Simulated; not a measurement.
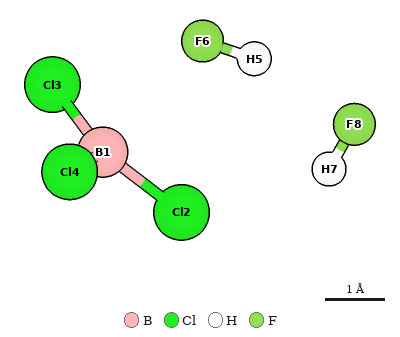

BH2Cl3F2, before the relaxation. A ball-and-stick model, seen at a tilt.

The run was meant to prepare an end point of a later path (reaction) calculation, from a guessed geometry; whether the relaxed structure still is that end point isn't judged here.

Level of theory: RKS B3LYP-D4/STO-3G.

Input file:
```yaml
crystal:
  periodic: [false, false, false]
  atoms:
    - { symbol: B, position_ang: [-0.264806, -1.553439, 0.305165] }
    - { symbol: Cl, position_ang: [1.418513, -0.832125, 0.341108] }
    - { symbol: Cl, position_ang: [-0.833149, -2.346221, -1.180504] }
    - { symbol: Cl, position_ang: [-1.198298, -1.642299, 1.815135] }
    - { symbol: H, position_ang: [-0.703053, 1.424203, -0.416616] }
    - { symbol: F, position_ang: [-1.404715, 0.775492, -0.381888] }
    - { symbol: H, position_ang: [1.786001, 1.72759, -0.127253] }
    - { symbol: F, position_ang: [1.199606, 2.4469, -0.355146] }
basis:
  gaussian: { orbitals: STO-3G }
hamiltonian:
  xc: b3lyp
  dispersion: d4
relax:
  f_tol: 0.03
  max_steps: 50
```

Launched with:
```bash
dft run input.yaml --threads 1 --pin off --max-ram 2048MiB --backend cpu --events-out ev --progress --plain --runs-dir out
```

Q: What does the optimiser find from here?

A: After 17 geometry steps the energy has fallen by 378.6 kJ/mol. Largest force component: 2.3 eV/Å at the start, 0.021 eV/Å at the end. The forces were under the threshold at step 11 (counted from 0), but the run went on from there. The atom that moves furthest after the best rigid fit is F8 (0.85 Å). By element the largest moves are F 0.85 Å, H 0.80 Å, B 0.74 Å, Cl 0.65 Å. Near-neighbour distances that change, for instance: B1–F6 2.682 → 1.458 Å, H5–F8 2.161 → 1.120 Å, Cl2–H7 2.628 → 1.722 Å, H5–F6 0.956 → 1.173 Å. New bonds form: B1–F6 (2.68 → 1.46 Å), H5–F8 (2.16 → 1.12 Å). Among the angles between lasting bonds that change: Cl2–B1–Cl4 119.1° → 108.1°, Cl2–B1–Cl3 119.1° → 110.1°, Cl3–B1–Cl4 121.3° → 117.0°. The run took 48 s on 1 thread of Arm Neoverse V1 (shared host), peak memory 0.11 GiB.

Final geometry:

```xyz
8

B    -0.4207   -0.8801    0.0339
Cl    1.5674   -0.5640    0.0108
Cl   -0.8515   -2.2575   -1.0896
Cl   -0.9574   -1.0337    1.7925
H    -0.2749    1.2954   -0.2765
F    -0.9485    0.3643   -0.5138
H     1.2820    1.1330    0.0674
F     0.6037    1.9427   -0.0247
```

The end point in the same view:

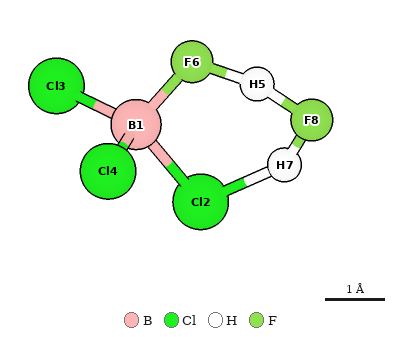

Limits of the set-up: STO-3G is a minimal basis, so the numbers are rough.
